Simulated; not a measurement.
# Re2P: candidate structures, part 2 of 4

Which of 2 starting structures gives the lowest energy for Re2P? Each is relaxed alike.

DFT PBE, scalar-relativistic, plane waves, PAW.

## (4) Full relaxation (candidate A)

File input.yaml:

```yaml
crystal:
  lattice:
    - [4.1403587853, 0.0, 0.0]
    - [-2.0701793926, 3.5856558888, 0.0]
    - [0.0, 0.0, 2.8266751198]
  atoms:
    - { symbol: Re, position: [0.3333333333, 0.6666666667, 0.234932332] }
    - { symbol: Re, position: [0.6666666667, 0.3333333333, 0.765067668] }
    - { symbol: P, position: [0.0, 0.0, 0.0] }
basis:
  ecutwfc: 420
kpoints:
  mp_grid: { grid: [12, 12, 16] }
hamiltonian:
  xc: pbe
scf:
  occupations: { method: gaussian, width: 0.1 }
output:
  forces: true
  stress: true
  eigenvalues: true
relax:
  adjacent_minimum: "off"
  f_tol: 0.01
  max_steps: 80
  cell: { stress_tol: 0.05 }
```

The run is started by

```console
$ dft run input.yaml --threads 1 --pin off --max-ram 2560MiB --backend cpu --events-out ev --progress --plain --runs-dir out
```

The log of the run:

```text
Warning: RAYON_NUM_THREADS=1 ignored (pool sized by the plan → 1); use --threads N
Engine: dft, aarch64-unknown-linux-gnu
Pseudopotentials: kind: paw
Pseudopotential: Re, paw, valence charge 15, recommended cutoff 420 eV (normal), Re.paw
Pseudopotential: P, paw, valence charge 5, recommended cutoff 420 eV (normal), P.paw
Functional definition: PBE
  parameter kappa = 0.804
  parameter beta = 0.06672455060314922
  exchange = pbe_x(kappa = kappa, mu = beta*pi^2/3)
  correlation = pbe_c(beta = beta)
Crystal: 3 atoms, lattice volume = 41.965 Å³
Basis set: ecut = 420 eV, 825 PW (Γ), exchange–correlation on 60×60×40 points (8 copies of the dense FFT grid, shifted against one another)
Bands: 22, of which v1, the nominal top of the filled ones, is band 18 counted from 1 (17 counted from 0)
Symmetry: 12 space group operations
Space group: P-3m1 (ITA 164), of the structure as read, at distance tolerance 3.5e-5 Å
k-points: 255 of 2304
Non-local potential: Re, projectors of the file, l = 0: 3, l = 1: 2, l = 2: 2, l = 3: 1
Non-local potential: P, projectors of the file, l = 0: 2, l = 1: 2, l = 2: 2
PAW form: soft (Blöchl's): semilocal exchange-correlation on the pseudo side does not see the compensation charge
PAW one-centre angular grid: Re, 590 points (default); XC on 64 Gauss nodes
PAW one-centre angular grid: P, 110 points (default); XC on 64 Gauss nodes
Initial density: superposition of atomic densities (neutral atoms: chi_scale 0, normalization atom), corrected by the library's trained network
Initial wavefunctions: pseudopotential atomic-orbital guess
Functional: x = pbe(κ = 0.804, μ = 0.2195149727645171), c = pbe(β = 0.06672455060314922)
SCF iter   1: F=—  HF=-22491.754422 eV  |F-HF|=—  |Δ(HF+E_count)|=         —  Δρ=1.08e-2  dr2=2.24e-2  ethr=1.77e-3  ⟨swp⟩=5.1  Hψ=25575  notcnv=0
preconditioner: auto → none  [metal: Δε(μ)=0.004 eV  Ē_g=6.930 eV  σ=0.100 eV  W_gap=0.02  n_scr=8 (ndim 8)  ℏωp=25.0 eV  f_vac=0.000  D(μ)=1.69/eV (n_scr^D=8)  sad-step TF]
SCF iter   2: F=—  HF=-22491.754201 eV  |F-HF|=—  |Δ(HF+E_count)|=   2.21e-4  Δρ=6.30e-3  dr2=8.03e-3  ethr=6.40e-5  ⟨swp⟩=1.0  Hψ=7652  notcnv=0
SCF iter   3: F=—  HF=-22491.754217 eV  |F-HF|=—  |Δ(HF+E_count)|=   1.60e-5  Δρ=3.58e-4  dr2=2.68e-5  ethr=2.30e-5  ⟨swp⟩=2.6  Hψ=8188  notcnv=0
SCF iter   4: F=—  HF=-22491.754215 eV  |F-HF|=—  |Δ(HF+E_count)|=   1.96e-6  Δρ=7.31e-5  dr2=2.11e-6  ethr=7.67e-8  ⟨swp⟩=2.1  Hψ=8344  notcnv=0
iter 5 did not close the SCF: its close was put off for the readings that it lacked (scf_convergence_deferred on its scf_iter line)
SCF iter   5: F=-22491.754215 eV  HF=-22491.754215 eV  |F-HF|=2.86e-8  |Δ(HF+E_count)|=   3.29e-7  Δρ=1.59e-5  dr2=6.20e-8  ethr=6.04e-9  ⟨swp⟩=2.0  Hψ=7947  notcnv=0
SCF iter   6: F=-22491.754215 eV  HF=-22491.754215 eV  |F-HF|=4.11e-10  |Δ(HF+E_count)|=   3.77e-9  Δρ=2.65e-6  dr2=1.52e-9  ethr=1.77e-10  ⟨swp⟩=2.9  Hψ=20548  notcnv=0
SCF 1 converged in 6 iterations: F = -22491.754215 eV  dr2 = 1.52e-9
relax step   1: F+E_penalty+E_count = -22491.75421461 eV  Δ(F+E_penalty+E_count) = +0.000e0 eV  max|allowed force component| = 1.008e-1 eV/Å  Δτ_max = 0.0000 Å  P = +0.472 GPa  Ω = 41.965 Å³  (6 SCF iters, dr2 threshold 1.00e-7 eV, accepted)
Crystal: 3 atoms, lattice volume = 42.342 Å³
Initial density: handed on by an earlier stage of this run
Initial wavefunctions: those handed on with the density
iter 1 solved again at ethr=2.57e-6 eV; its pass at ethr=3.10e-3 eV (dr2=8.98e-4 eV) is discarded
SCF iter   1: F=—  HF=-22491.752645 eV  |F-HF|=—  |Δ(HF+E_count)|=         —  Δρ=1.70e-3  dr2=8.82e-4  ethr=2.57e-6  ⟨swp⟩=2.1  Hψ=31136  notcnv=0
preconditioner: auto → none  [metal: Δε(μ)=0.001 eV  Ē_g=6.865 eV  σ=0.100 eV  W_gap=0.01  n_scr=8 (ndim 8)  ℏωp=24.9 eV  f_vac=0.000  D(μ)=1.75/eV (n_scr^D=8)]
SCF iter   2: F=—  HF=-22491.752466 eV  |F-HF|=—  |Δ(HF+E_count)|=   1.79e-4  Δρ=7.36e-4  dr2=7.26e-5  ethr=2.52e-6  ⟨swp⟩=2.1  Hψ=7464  notcnv=0
SCF iter   3: F=—  HF=-22491.752448 eV  |F-HF|=—  |Δ(HF+E_count)|=   1.76e-5  Δρ=2.02e-4  dr2=4.74e-6  ethr=2.08e-7  ⟨swp⟩=1.0  Hψ=5620  notcnv=0
iter 4 did not close the SCF: its close was put off for the readings that it lacked (scf_convergence_deferred on its scf_iter line)
SCF iter   4: F=-22491.752449 eV  HF=-22491.752449 eV  |F-HF|=5.07e-8  |Δ(HF+E_count)|=   8.21e-7  Δρ=1.39e-5  dr2=7.42e-8  ethr=1.35e-8  ⟨swp⟩=2.0  Hψ=7383  notcnv=0
iter 5 did not close the SCF: its close was put off for the readings that it lacked (scf_convergence_deferred on its scf_iter line)
SCF iter   5: F=-22491.752449 eV  HF=-22491.752449 eV  |F-HF|=7.46e-10  |Δ(HF+E_count)|=   1.74e-8  Δρ=2.88e-6  dr2=1.87e-9  ethr=2.12e-10  ⟨swp⟩=2.1  Hψ=9361  notcnv=0
SCF iter   6: F=-22491.752449 eV  HF=-22491.752449 eV  |F-HF|=2.18e-11  |Δ(HF+E_count)|=  2.22e-10  Δρ=8.32e-7  dr2=6.11e-11  ethr=5.34e-12  ⟨swp⟩=1.2  Hψ=15085  notcnv=0
the search or the solves at the SCF's close seem to have found levels that the self-consistency loop had missed (the run counts 1). By its estimate they hold under 1e-12 electrons; where the run keeps them, the occupations were computed again with them
SCF 2 converged in 6 iterations: F = -22491.752449 eV  dr2 = 6.11e-11
relax step   2: F+E_penalty+E_count = -22491.75244899 eV  Δ(F+E_penalty+E_count) = +1.766e-3 eV  max|allowed force component| = 9.977e-2 eV/Å  Δτ_max = 0.0139 Å  P = -1.379 GPa  Ω = 42.342 Å³  energy of the carried Pulay correction = -2.819e-4 eV  (6 SCF iters, dr2 threshold 3.00e-7 eV, rejected (line search))
Crystal: 3 atoms, lattice volume = 42.084 Å³
iter 1 solved again at ethr=6.74e-7 eV; its pass at ethr=3.10e-3 eV (dr2=2.36e-4 eV) is discarded
SCF iter   1: F=—  HF=-22491.755262 eV  |F-HF|=—  |Δ(HF+E_count)|=         —  Δρ=9.37e-4  dr2=2.93e-4  ethr=6.74e-7  ⟨swp⟩=2.9  Hψ=29820  notcnv=0
preconditioner: auto → none  [metal: Δε(μ)=0.012 eV  Ē_g=6.899 eV  σ=0.100 eV  W_gap=0.07  n_scr=8 (ndim 8)  ℏωp=25.0 eV  f_vac=0.000  D(μ)=1.73/eV (n_scr^D=8)]
SCF iter   2: F=—  HF=-22491.755201 eV  |F-HF|=—  |Δ(HF+E_count)|=   6.14e-5  Δρ=3.96e-4  dr2=2.08e-5  ethr=6.74e-7  ⟨swp⟩=2.0  Hψ=7612  notcnv=0
SCF iter   3: F=—  HF=-22491.755193 eV  |F-HF|=—  |Δ(HF+E_count)|=   7.83e-6  Δρ=1.18e-4  dr2=1.55e-6  ethr=5.93e-8  ⟨swp⟩=1.0  Hψ=5618  notcnv=0
SCF iter   4: F=—  HF=-22491.755194 eV  |F-HF|=—  |Δ(HF+E_count)|=   9.76e-7  Δρ=7.47e-6  dr2=2.37e-8  ethr=4.43e-9  ⟨swp⟩=1.6  Hψ=6763  notcnv=0
SCF iter   5: F=—  HF=-22491.755194 eV  |F-HF|=—  |Δ(HF+E_count)|=   7.41e-9  Δρ=1.62e-6  dr2=5.74e-10  ethr=6.76e-11  ⟨swp⟩=2.0  Hψ=9321  notcnv=0
SCF iter   6: F=-22491.755194 eV  HF=-22491.755194 eV  |F-HF|=7.28e-12  |Δ(HF+E_count)|=  1.06e-10  Δρ=4.60e-7  dr2=1.93e-11  ethr=1.00e-12  ⟨swp⟩=6.0  Hψ=26185  notcnv=0
SCF 3 converged in 6 iterations: F = -22491.755194 eV  dr2 = 1.93e-11
relax step   3: F+E_penalty+E_count = -22491.75519405 eV  Δ(F+E_penalty+E_count) = -9.794e-4 eV  max|allowed force component| = 2.152e-3 eV/Å  Δτ_max = 0.0065 Å  P = -0.041 GPa  Ω = 42.084 Å³  energy of the carried Pulay correction = -8.911e-5 eV  (6 SCF iters, accepted)
Crystal: 3 atoms, lattice volume = 42.078 Å³
iter 1 solved again at ethr=2.36e-10 eV; its pass at ethr=3.10e-3 eV (dr2=8.26e-8 eV) is discarded
SCF iter   1: F=—  HF=-22491.755208 eV  |F-HF|=—  |Δ(HF+E_count)|=         —  Δρ=1.68e-5  dr2=9.97e-8  ethr=2.36e-10  ⟨swp⟩=3.1  Hψ=29862  notcnv=0
preconditioner: auto → none  [metal: Δε(μ)=0.009 eV  Ē_g=6.901 eV  σ=0.100 eV  W_gap=0.05  n_scr=8 (ndim 8)  ℏωp=25.0 eV  f_vac=0.000  D(μ)=1.74/eV (n_scr^D=8)]
iter 2 did not close the SCF: its close was put off for the readings that it lacked (scf_convergence_deferred on its scf_iter line)
SCF iter   2: F=-22491.755200 eV  HF=-22491.755200 eV  |F-HF|=1.07e-9  |Δ(HF+E_count)|=   7.95e-6  Δρ=6.49e-6  dr2=6.85e-9  ethr=2.36e-10  ⟨swp⟩=2.0  Hψ=7644  notcnv=0
iter 3 did not close the SCF: its close was put off for the readings that it lacked (scf_convergence_deferred on its scf_iter line)
SCF iter   3: F=-22491.755200 eV  HF=-22491.755200 eV  |F-HF|=1.02e-10  |Δ(HF+E_count)|=  5.06e-10  Δρ=1.83e-6  dr2=3.71e-10  ethr=1.96e-11  ⟨swp⟩=2.5  Hψ=8926  notcnv=0
iter 4 did not close the SCF: its close was put off for the readings that it lacked (scf_convergence_deferred on its scf_iter line)
SCF iter   4: F=-22491.755200 eV  HF=-22491.755200 eV  |F-HF|=1.46e-11  |Δ(HF+E_count)|=  1.24e-10  Δρ=1.84e-7  dr2=7.88e-12  ethr=1.06e-12  ⟨swp⟩=1.0  Hψ=5610  notcnv=0
iter 5 did not close the SCF: its close was put off for the readings that it lacked (scf_convergence_deferred on its scf_iter line)
SCF iter   5: F=-22491.755200 eV  HF=-22491.755200 eV  |F-HF|=2.18e-11  |Δ(HF+E_count)|=  1.46e-11  Δρ=2.78e-8  dr2=2.96e-13  ethr=1.00e-12  ⟨swp⟩=1.0  Hψ=5610  notcnv=0
SCF iter   6: F=-22491.755200 eV  HF=-22491.755200 eV  |F-HF|=0.00e0  |Δ(HF+E_count)|=    0.00e0  Δρ=8.23e-9  dr2=9.75e-15  ethr=1.00e-12  ⟨swp⟩=1.0  Hψ=12240  notcnv=0
SCF 4 converged in 6 iterations: F = -22491.755200 eV  dr2 = 9.75e-15
relax step   4: F+E_penalty+E_count = -22491.75519982 eV  Δ(F+E_penalty+E_count) = -5.765e-6 eV  max|allowed force component| = 1.147e-4 eV/Å  Δτ_max = 0.0001 Å  P = +0.002 GPa  Ω = 42.078 Å³  energy of the carried Pulay correction = -8.458e-5 eV  (6 SCF iters, dr2 threshold 1.01e-8 eV, accepted)
Initial wavefunctions: pseudopotential atomic-orbital guess (no wavefunctions were taken with the density)
iter 1 solved again at ethr=3.01e-8 eV; its pass at ethr=3.10e-3 eV (dr2=1.05e-5 eV) is discarded
SCF iter   1: F=—  HF=-22491.755287 eV  |F-HF|=—  |Δ(HF+E_count)|=         —  Δρ=9.69e-6  dr2=5.28e-9  ethr=3.01e-8  ⟨swp⟩=3.3  Hψ=40976  notcnv=0
SCF iter   2: F=—  HF=-22491.755280 eV  |F-HF|=—  |Δ(HF+E_count)|=   7.12e-6  Δρ=4.63e-6  dr2=1.09e-9  ethr=1.51e-11  ⟨swp⟩=2.4  Hψ=10207  notcnv=0
SCF iter   3: F=—  HF=-22491.755280 eV  |F-HF|=—  |Δ(HF+E_count)|=  7.31e-10  Δρ=5.48e-7  dr2=6.36e-11  ethr=3.12e-12  ⟨swp⟩=2.0  Hψ=10010  notcnv=0
iter 4 did not close the SCF: its close was put off for the readings that it lacked (scf_convergence_deferred on its scf_iter line)
SCF iter   4: F=-22491.755280 eV  HF=-22491.755280 eV  |F-HF|=3.64e-12  |Δ(HF+E_count)|=  1.82e-11  Δρ=1.84e-7  dr2=3.86e-12  ethr=1.00e-12  ⟨swp⟩=1.0  Hψ=5610  notcnv=0
iter 5 did not close the SCF: its close was put off for the readings that it lacked (scf_convergence_deferred on its scf_iter line)
SCF iter   5: F=-22491.755280 eV  HF=-22491.755280 eV  |F-HF|=7.28e-12  |Δ(HF+E_count)|=    0.00e0  Δρ=3.23e-8  dr2=4.71e-13  ethr=1.00e-12  ⟨swp⟩=1.0  Hψ=5610  notcnv=0
iter 6 did not close the SCF: its close was put off for the readings that it lacked (scf_convergence_deferred on its scf_iter line)
SCF iter   6: F=-22491.755280 eV  HF=-22491.755280 eV  |F-HF|=1.09e-11  |Δ(HF+E_count)|=  1.46e-11  Δρ=9.50e-9  dr2=2.54e-14  ethr=1.00e-12  ⟨swp⟩=1.0  Hψ=5610  notcnv=0
iter 7 did not close the SCF: its close was put off for the readings that it lacked (scf_convergence_deferred on its scf_iter line)
SCF iter   7: F=-22491.755280 eV  HF=-22491.755280 eV  |F-HF|=3.64e-12  |Δ(HF+E_count)|=  7.28e-12  Δρ=2.69e-9  dr2=1.33e-15  ethr=1.00e-12  ⟨swp⟩=1.0  Hψ=5610  notcnv=0
SCF iter   8: F=-22491.755280 eV  HF=-22491.755280 eV  |F-HF|=3.64e-12  |Δ(HF+E_count)|=  3.64e-12  Δρ=9.30e-10  dr2=2.57e-16  ethr=1.00e-12  ⟨swp⟩=2.0  Hψ=14299  notcnv=0
SCF 5 converged in 8 iterations: F = -22491.755280 eV  dr2 = 2.57e-16
relax step   5: F+E_penalty+E_count = -22491.75527952 eV  Δ(F+E_penalty+E_count) = -7.970e-5 eV  max|allowed force component| = 1.050e-4 eV/Å  Δτ_max = 0.0000 Å  P = +0.003 GPa  Ω = 42.078 Å³  stress off target by 4.54e-3 GPa  SCF on the basis re-selected at this cell (its energy is not comparable with the rows above)  (8 SCF iters)
basis re-selected at this cell: Δ(F+E_penalty+E_count) = -7.970e-5 eV, ΔP = +0.001 GPa vs the last step (what re-selecting the basis moved, of the pressure what is left beyond the Pulay correction that the steps carried, after the strain that the cell walked since its last selection, with what the two solves' SCF thresholds leave and, on support functions, any second-order correction that the steps lacked; it is no measure of the basis error at this ecutwfc). This SCF's stress stands 4.54e-3 GPa from its target on what of the cell is left free (relax.cell.stress_tol is 5.00e-2 GPa) and its largest allowed force component is 1.05e-4 eV/Å (relax.f_tol is 1.00e-2 eV/Å): within both
SCF converged after 8 iterations
Free energy (F): -22491.755280 eV
Harris-Foulkes:  -22491.755280 eV  (|F-HF|=3.64e-12)
Internal energy: -22491.746596 eV  (E = F + TS)
E sigma→0 (E₀):  -22491.750938 eV
Entropy (-TS):   -0.008683 eV (-2.894 meV/atom)
Fermi energy:    21.168365 eV
--- Per-component energies (eV) ---
  E_band       = -172.921411
  E_kinetic    = 1157.684102
  E_local      = -1937.336638  (includes V_loc(G=0)·N_el)
  E_nonlocal   = 131.290235
  E_hartree    = 720.554942
  E_xc         = -871.121547
  E_vxc        = -671.454834  (∫ρ·V_xc dr)
  E_paw        = -17887.529531  (= ΣΔE_a)
  E_vpaw       = -294.214021  (= ΣTr[D̂ρ^β])
  E_aug_tail   = -0.000138  (compensation charges beyond the density's cutoff)
  E_ewald      = -3805.288020
  E_smearing   = -0.008683  (= −TS)
  E_closure    = 0.000000  (closes the sum)
  Σ components = -22491.755280   (vs F -22491.755280, Δ=0.00e0)
--- Forces (eV/Å), atoms counted from 1 ---
  atom   1  Re     0.00000000    -0.00000000     0.00010503
  atom   2  Re    -0.00000000     0.00000000    -0.00010503
  atom   3  P      0.00000000     0.00000000     0.00000000
  max |Σ_I F_I| component: 1.39e-17 eV/Å
--- Stress (GPa, compression-positive) ---
        0.001639      -0.000000      -0.000000
       -0.000000       0.001639       0.000000
       -0.000000      -0.000000       0.004538
  P = ⅓ Tr σ = 0.0026 GPa (0.026 kbar)
--- Band table (eV; the first three rows and the last of 255) ---
  k-point 0: bands = ["-58.9753", "-58.8695", "-21.1496", "-21.1496", "-20.7746", "-20.6108", "-20.6108", "-20.4552", "6.7628", "14.3389", "14.3389", "15.2839", "17.0858", "18.9090", "18.9090", "20.1959", "20.1959", "22.7041", "23.1411", "23.1411", "24.3123", "26.2753"]
  k-point 1: bands = ["-58.9733", "-58.8694", "-21.1428", "-21.1428", "-20.7904", "-20.6137", "-20.6137", "-20.4777", "6.8359", "14.3418", "14.3418", "15.3695", "17.2421", "18.7569", "18.7569", "20.1811", "20.1811", "22.7445", "23.1842", "23.1842", "23.6288", "26.3281"]
  k-point 2: bands = ["-58.9677", "-58.8694", "-21.1231", "-21.1231", "-20.8351", "-20.6226", "-20.6226", "-20.5419", "7.0516", "14.3491", "14.3491", "15.5798", "17.7067", "18.3567", "18.3567", "20.1540", "20.1540", "22.4446", "22.8921", "23.2801", "23.2801", "26.4087"]
  k-point 254: bands = ["-58.8958", "-58.8958", "-21.2961", "-21.2961", "-20.9279", "-20.7527", "-20.6342", "-20.6342", "10.3639", "14.1063", "14.4928", "14.4928", "18.1365", "18.4048", "18.8275", "18.8275", "20.0022", "20.0022", "23.2978", "23.2978", "23.7369", "24.2142"]
--- Relaxed structure (4 steps of the walk, 3 accepted, 1 SCFs on fresh bases) ---
  F+E_penalty+E_count = -22491.75527952 eV   max|allowed force component| = 1.050e-4 eV/Å   (the final SCF, on the basis selected at the relaxed cell)
  cell:  # Å, volume = 42.0776 Å³
    - [4.1406417279741055, -2.886955076348751e-11, 8.04360401829574e-19]
    - [-2.070320863962051, 3.5859009244099043, -4.021802009147864e-19]
    - [5.49146982936092e-19, -3.82926996192109e-30, 2.833901365693443]
  atoms:
    - { symbol: Re, position: [0.3333333333333333, 0.6666666666666667, 0.23260259847021933] }
    - { symbol: Re, position: [0.6666666666666665, 0.3333333333333333, 0.7673974015297806] }
    - { symbol: P, position: [4.4975329235898985e-37, 6.714008552717345e-36, 0.0] }
```

It took 72 s on 1 thread of Arm Neoverse V1, shared host; peak memory 0.47 GiB.

The steps of the relaxation:

```
step  energy from step 1 (eV/cell)  largest force component (eV/Å)  pressure (GPa)  volume (Å³)
   1                        0.0000                          0.1008            0.47        41.96
   2                        0.0018                          0.0998           -1.38        42.34
   3                       -0.0010                          0.0022           -0.04        42.08
   4                       -0.0010                          0.0001            0.00        42.08
   5                       -0.0011                          0.0001            0.00        42.08
```

Step 1 is the start. Step 5 repeats the geometry before it on a plane-wave basis chosen anew for that cell, so its energy need not be comparable with the rows above. Step 2 was tried and not accepted.

|  | before | after | change |
| --- | --- | --- | --- |
| a (Å) | 4.140 | 4.141 | 0.0 % |
| b (Å) | 4.140 | 4.141 | 0.0 % |
| c (Å) | 2.827 | 2.834 | +0.3 % |
| volume (Å³/atom) | 13.99 | 14.03 | +0.3 % |
| shortest distance (Å) | 2.481 | 2.480 | 0.0 % |
| space group (0.01 Å) | P-3m1 | P-3m1 | same |

Forces and stress were held to the start's 12 operations: a distortion of lower symmetry was not tested.

## (5) Candidate B: cubic Laves (C15) type (Fd-3m, No. 227)

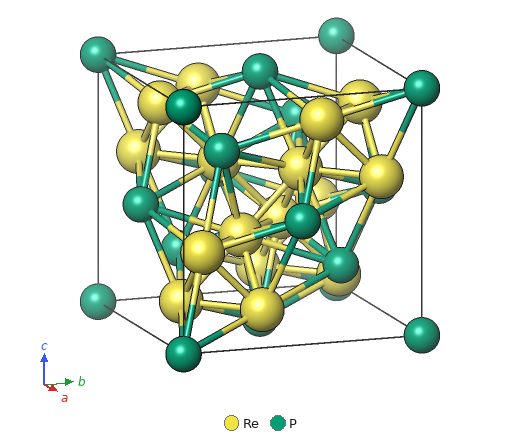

The start of candidate B, seen slightly off an axis (rhenium yellow, phosphorus teal); 1×1×1 cells, with atoms on the faces drawn twice.

```xyz
6
Lattice="0.0000 3.4507 3.4507 3.4507 0.0000 3.4507 3.4507 3.4507 0.0000" Properties=species:S:1:pos:R:3 pbc="T T T"
Re    4.3133    4.3133    4.3133
Re    4.3133    2.5880    2.5880
Re    2.5880    2.5880    4.3133
Re    2.5880    4.3133    2.5880
P     0.0000    0.0000    0.0000
P     1.7253    1.7253    1.7253
```

## (6) Probe: one point at the start (candidate B)

File input.yaml:

```yaml
crystal:
  lattice:
    - [0.0, 3.4506635171, 3.4506635171]
    - [3.4506635171, 0.0, 3.4506635171]
    - [3.4506635171, 3.4506635171, 0.0]
  atoms:
    - { symbol: Re, position: [0.625, 0.625, 0.625] }
    - { symbol: Re, position: [0.125, 0.625, 0.625] }
    - { symbol: Re, position: [0.625, 0.625, 0.125] }
    - { symbol: Re, position: [0.625, 0.125, 0.625] }
    - { symbol: P, position: [0.0, 0.0, 0.0] }
    - { symbol: P, position: [0.25, 0.25, 0.25] }
basis:
  ecutwfc: 420
kpoints:
  mp_grid: { grid: [4, 4, 4] }
hamiltonian:
  xc: pbe
scf:
  occupations: { method: gaussian, width: 0.1 }
  lower_state_search: "off"
output:
  forces: true
  stress: true
  eigenvalues: true
```

The run is started by

```console
$ dft run input.yaml --threads 1 --pin off --max-ram 2560MiB --backend cpu --events-out ev --progress --plain --runs-dir out
```

The log of the run, shortened:

```text
[...]
SCF converged after 6 iterations
Free energy (F): -44975.197872 eV
[...]
E sigma→0 (E₀):  -44975.180697 eV
Entropy (-TS):   -0.034349 eV (-5.725 meV/atom)
Fermi energy:    22.229525 eV
[...]
--- Forces (eV/Å), atoms counted from 1 ---
  atom   1  Re     0.00000000    -0.00000000     0.00000000
  atom   2  Re     0.00000000    -0.00000000    -0.00000000
  atom   3  Re     0.00000000     0.00000000     0.00000000
  atom   4  Re     0.00000000    -0.00000000    -0.00000000
  atom   5  P      0.00000000    -0.00000000     0.00000000
  atom   6  P      0.00000000    -0.00000000     0.00000000
[...]
--- Stress (GPa, compression-positive) ---
       52.801979      -0.000000      -0.000000
       -0.000000      52.801979       0.000000
        0.000000       0.000000      52.801979
  P = ⅓ Tr σ = 52.8020 GPa (528.020 kbar)
--- Band table (eV; the first three rows and the last of 8) ---
[...]
```

Run time: 2.2 s. Hardware: 1 thread of Arm Neoverse V1, shared host; peak memory 0.33 GiB.

The probe gives pressure 52.8 GPa, largest force 0.00 eV/Å, gap on this mesh none (metal). Stress or forces are large, so a loose relaxation on a coarse mesh comes first.

(Part 2 of 4 ends here.)
